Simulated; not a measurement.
# ScAs seen along its three axes

ScAs in the orthorhombic space group Pmma; a = 6.981 Å, b = 3.566 Å and c = 3.184 Å. This is the relaxed structure, by PBE.

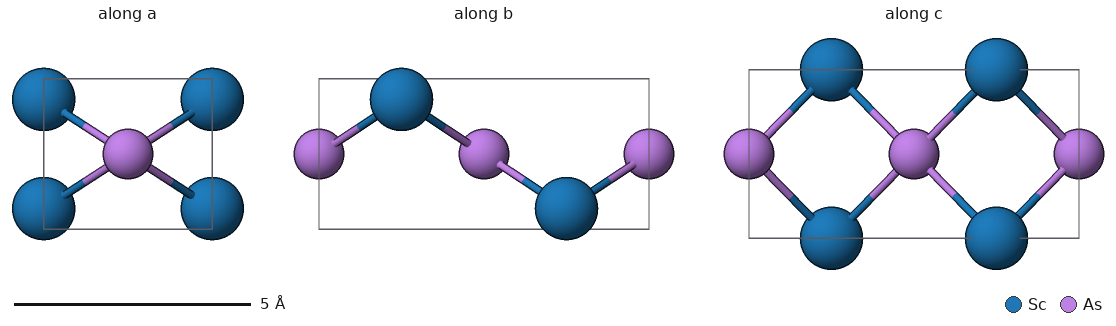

All three outlines are rectangles: b and c (3.57 by 3.18 Å) down a, a and c (6.98 by 3.18 Å) down b and a and b (6.98 by 3.57 Å) down c.

Atoms that lie behind one another merge in such a view: the 7 balls drawn show at 5 places down a, 5 places down b and 7 places down c.

This arrangement was built for the calculation; it isn't taken from a measured crystal.

Run time: 36 s on 4 threads of Arm Neoverse V2, shared host (cell relaxation, PBE, ScAs, 4 atoms, k-mesh 6×12×14, cutoff 420 eV).
